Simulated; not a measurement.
TiHCl2F2: nudged elastic band

TiHCl2F2, multiplicity 2, computed with UKS PBE-D4/def2-SVP.

One setting was made poor on purpose. It belongs to a series of runs on one base structure; here: band between the two ends.

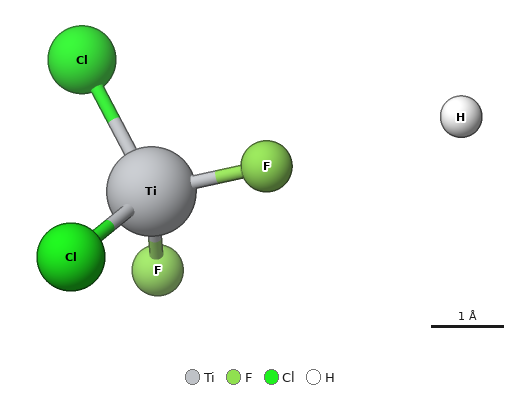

Fig. 1: The starting structure (ball-and-stick view, seen at a tilt). Sticks mark near contacts. Bond lengths as drawn: Cl–Ti 2.18 Å and F–Ti 1.74 Å.

## Input file
```yaml
crystal:
  periodic: [false, false, false]
  atoms:
    - { symbol: Ti, position_ang: [0.008612, 0.014825, -0.212371] }
    - { symbol: F, position_ang: [-0.015374, -0.026831, 1.52347] }
    - { symbol: Cl, position_ang: [2.076789, 0.01525, -0.911817] }
    - { symbol: Cl, position_ang: [-1.024294, 1.806311, -0.912464] }
    - { symbol: F, position_ang: [-0.804673, -1.395813, -0.81494] }
    - { symbol: H, position_ang: [0.01564, 0.026857, 4.520325] }
magnetization:
  spin_polarized: true
  initial_magnetization: 1
basis:
  gaussian: { orbitals: def2-SVP }
hamiltonian:
  xc: pbe
  dispersion: d4
neb:
  order_check: false
  images: 2
  f_tol: 0.05
  max_iterations: 60
  climbing: false
  final_atoms:
    - { symbol: Ti, position_ang: [0.1744156, 0.30216903, 0.0715907] }
    - { symbol: F, position_ang: [0.18278854, 0.31274076, 2.134388] }
    - { symbol: Cl, position_ang: [2.11383888, -0.12124322, -0.86423185] }
    - { symbol: Cl, position_ang: [-1.16192838, 1.76788217, -0.86783441] }
    - { symbol: F, position_ang: [-0.7154927, -1.23620101, 0.81688863] }
    - { symbol: H, position_ang: [-0.33692195, -0.58474873, 1.90140194] }
  initial_path:
    images:
      - { positions_ang: [[0.008612, 0.014825, -0.212371], [-0.015374, -0.026831, 1.52347], [2.076789, 0.01525, -0.911817], [-1.024294, 1.806311, -0.912464], [-0.804673, -1.395813, -0.81494], [0.01564, 0.026857, 4.520325]] }
      - { positions_ang: [[0.00292809, 0.00503977, -0.07080815], [-0.00529152, -0.00922965, 1.89447211], [2.18233883, 0.0053288, -0.82984915], [-1.08549028, 1.89161331, -0.83006905], [-0.84270006, -1.46059429, -0.67829982], [0.00491494, 0.00844106, 3.70675707]] }
      - { positions_ang: [[0.05819596, 0.10082111, 0.02384574], [0.06076266, 0.10396093, 2.09811144], [2.19468879, -0.04016894, -0.81398744], [-1.1313684, 1.8788037, -0.81519252], [-0.8129733, -1.40739029, -0.13435694], [-0.11260571, -0.19542751, 2.83378271]] }
      - { positions_ang: [[0.1744156, 0.30216903, 0.0715907], [0.18278854, 0.31274076, 2.134388], [2.11383888, -0.12124322, -0.86423185], [-1.16192838, 1.76788217, -0.86783441], [-0.7154927, -1.23620101, 0.81688863], [-0.33692195, -0.58474873, 1.90140194]] }
```

Machine: 4 threads of Arm Neoverse V2, 24 GiB of memory available, shared host.

Launch command:
```bash
dft run input.yaml --threads 4 --pin off --max-ram 5120MiB --backend cpu --events-out ev --progress --plain --runs-dir out
```

## Log
```
Engine: dft, aarch64-unknown-linux-gnu
Functional definition: PBE
  parameter kappa = 0.804
  parameter beta = 0.06672455060314922
  exchange = pbe_x(kappa = kappa, mu = beta*pi^2/3)
  correlation = pbe_c(beta = beta)
1124 factors; their error is unknown
mean field evaluation 1: about -53576.0603 eV, gradient 3.4e1 eV
mean field evaluation 2: about -53386.4195 eV, gradient 2.7e2 eV
mean field evaluation 4: about -53576.1025 eV, gradient 2.9e1 eV
mean field evaluation 8: about -53579.7325 eV, gradient 1.7e-1 eV
mean field evaluation 16: about -53579.6865 eV, gradient 6.6e-4 eV
mean field -53579.68649287 eV, -1969.0171609972 hartree, gradient 2.2e-5 eV, S^2 0.750001; 0 other end points of the search recorded, 0 dependent functions left out
the calculation of the forces begins
reference -53579.68659482 eV, -1969.0171647436 hartree; 38, 37 occupied and 62, 63 virtual orbitals, 1124 factors
1124 factors; their error is unknown
mean field evaluation 32: about -53580.0030 eV, gradient 6.0e-3 eV
mean field evaluation 64: about -53579.5944 eV, gradient 3.6e-3 eV
mean field -53580.00304265 eV, -1969.0287939871 hartree, gradient 2.1e-5 eV, S^2 0.754759; 7 other end points of the search recorded, 0 dependent functions left out
[... from here on the field's lines of each further geometry are left out, up to the last ...]
NEB iter   1: max|band force component| = 7.480e0 eV/Å  barrier→ = 0.9462 eV  barrier← = 1.2577 eV  Δτ_max = 0.1901 Å  (501 SCF iters)
NEB iter   2: max|band force component| = 1.771e0 eV/Å  barrier→ = 0.2486 eV  barrier← = 0.5601 eV  Δτ_max = 0.1805 Å  (140 SCF iters)
NEB iter   3: max|band force component| = 1.721e0 eV/Å  barrier→ = 0.1864 eV  barrier← = 0.4980 eV  Δτ_max = 0.1965 Å  (196 SCF iters)
NEB iter   4: max|band force component| = 4.973e-1 eV/Å  barrier→ = 0.1043 eV  barrier← = 0.4159 eV  Δτ_max = 0.1902 Å  (88 SCF iters)
NEB iter   5: max|band force component| = 1.499e-1 eV/Å  barrier→ = 0.0423 eV  barrier← = 0.3538 eV  Δτ_max = 0.1604 Å  (98 SCF iters)
NEB iter   6: max|band force component| = 1.554e-1 eV/Å  barrier→ = 0.0105 eV  barrier← = 0.3220 eV  Δτ_max = 0.0823 Å  (91 SCF iters)
NEB iter   7: max|band force component| = 6.788e-2 eV/Å  barrier→ = 0.0035 eV  barrier← = 0.3150 eV  Δτ_max = 0.1632 Å  (86 SCF iters)
NEB iter   8: max|band force component| = 2.414e-1 eV/Å  barrier→ = 0.0252 eV  barrier← = 0.3367 eV  Δτ_max = 0.0824 Å  (99 SCF iters)
NEB iter   9: max|band force component| = 7.970e-2 eV/Å  barrier→ = 0.0413 eV  barrier← = 0.3528 eV  Δτ_max = 0.1641 Å  (120 SCF iters)
NEB iter  10: max|band force component| = 1.409e-1 eV/Å  barrier→ = 0.1021 eV  barrier← = 0.4136 eV  Δτ_max = 0.0827 Å  (129 SCF iters)
the calculation of the forces begins
reference -53579.68943072 eV, -1969.0172689610 hartree; 38, 37 occupied and 62, 63 virtual orbitals, 1124 factors
1124 factors; their error is unknown
mean field evaluation 480: about -53579.5772 eV, gradient 1.0e-2 eV
mean field evaluation 512: about -53579.5733 eV, gradient 7.7e-1 eV
mean field -53579.57714268 eV, -1969.0131424518 hartree, gradient 5.8e-6 eV, S^2 0.753907; 7 other end points of the search recorded, 0 dependent functions left out
the calculation of the forces begins
reference -53579.57724229 eV, -1969.0131461124 hartree; 38, 37 occupied and 62, 63 virtual orbitals, 1124 factors
NEB iter  11: max|band force component| = 3.843e-2 eV/Å  barrier→ = 0.1216 eV  barrier← = 0.4331 eV  Δτ_max = 0.0000 Å  (277 SCF iters)
```

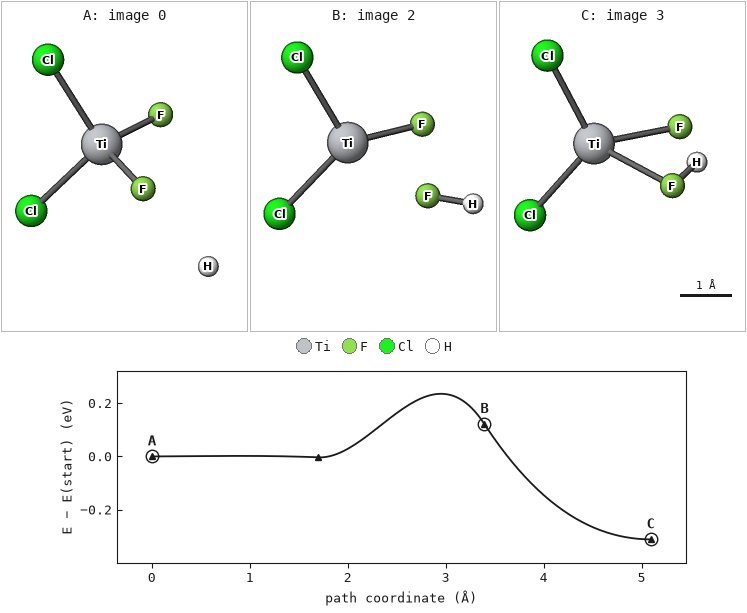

Fig. 2: Images of the last band (counted from 0; ball-and-stick, seen at a tilt) above the energy along the path; the line is a cubic interpolation that uses the forces. The highest image is number 2, 0.122 eV above the start and 0.433 eV above the end; the end lies 0.312 eV below the start. The path is 5.09 Å long. The band converged in 11 iterations.

```
Total energy: -53579.72127417 eV, -1969.0184391863 hartree
Atom 0 at     0.036993     0.183211    -0.241092 Å, force    -0.014755    -0.037787    -0.031807 eV/Å
Atom 1 at     0.124521     0.083860     2.385923 Å, force    -0.088907    -0.215080     0.295943 eV/Å
Atom 2 at     2.129366     0.043499    -0.926787 Å, force     0.059150     0.009547     0.102426 eV/Å
Atom 3 at    -1.093509     1.879208    -1.079924 Å, force    -0.023005     0.036268     0.071636 eV/Å
Atom 4 at    -0.845320    -1.327536    -0.108009 Å, force    -0.041155    -0.033668     0.143595 eV/Å
Atom 5 at    -0.095350    -0.421643     3.162091 Å, force     0.108672     0.240720    -0.581794 eV/Å
Dipole moment:    -0.092356    -0.189804     0.916133 e Å
this run last wrote the band of iteration 11 to [file]
```

## The last band as extended XYZ (Å, eV, eV/Å)
```
6
Properties=species:S:1:pos:R:3:forces:R:3 image=0 energy=-53579.84279
Ti    0.0086    0.0148   -0.2124    0.0063   0.0036   0.0012
F    -0.0154   -0.0268    1.5235   -0.0007   0.0001   0.0052
Cl    2.0768    0.0152   -0.9118    0.0029   0.0009  -0.0006
Cl   -1.0243    1.8063   -0.9125   -0.0022   0.0030  -0.0010
F    -0.8047   -1.3958   -0.8149   -0.0063  -0.0077  -0.0031
H     0.0156    0.0269    4.5203    0.0000   0.0001  -0.0017
6
Properties=species:S:1:pos:R:3:forces:R:3 image=1 energy=-53579.84622
Ti    0.1179    0.2272   -0.1123   -0.0038   0.0052  -0.0396
F     0.4110    0.7989    1.5006    0.0004  -0.0048   0.0292
Cl    2.0224   -0.0786   -1.1355    0.0027  -0.0035   0.0057
Cl   -1.0809    1.6957   -1.1957   -0.0029  -0.0008   0.0039
F    -0.7452   -1.2778   -0.0350    0.0013  -0.0005   0.0139
H    -0.4686   -0.9248    4.1701    0.0022   0.0043  -0.0131
6
Properties=species:S:1:pos:R:3:forces:R:3 image=2 energy=-53579.72117
Ti    0.0370    0.1832   -0.2411   -0.0148  -0.0378  -0.0318
F     0.1245    0.0839    2.3859   -0.0889  -0.2151   0.2959
Cl    2.1294    0.0435   -0.9268    0.0592   0.0095   0.1024
Cl   -1.0935    1.8792   -1.0799   -0.0230   0.0363   0.0716
F    -0.8453   -1.3275   -0.1080   -0.0412  -0.0337   0.1436
H    -0.0954   -0.4216    3.1621    0.1087   0.2407  -0.5818
6
Properties=species:S:1:pos:R:3:forces:R:3 image=3 energy=-53580.15431
Ti    0.1744    0.3022    0.0716    0.0024   0.0038  -0.0200
F     0.1828    0.3127    2.1344   -0.0014  -0.0003   0.0088
Cl    2.1138   -0.1212   -0.8642   -0.0012  -0.0010   0.0019
Cl   -1.1619    1.7679   -0.8678    0.0002  -0.0010   0.0031
F    -0.7155   -1.2362    0.8169    0.0039   0.0044   0.0070
H    -0.3369   -0.5847    1.9014   -0.0039  -0.0058  -0.0009
```

## Key numbers

```csv
quantity,value
outcome,converged
"highest image above the start",0.122 eV
"highest image above the end",0.433 eV
wall time,75 s (CPU time 4.8 min)
peak memory,0.27 GiB
```

## Remarks

A deliberately poor setting: few images. Whether the highest image is a saddle point, and of what order, was not checked.
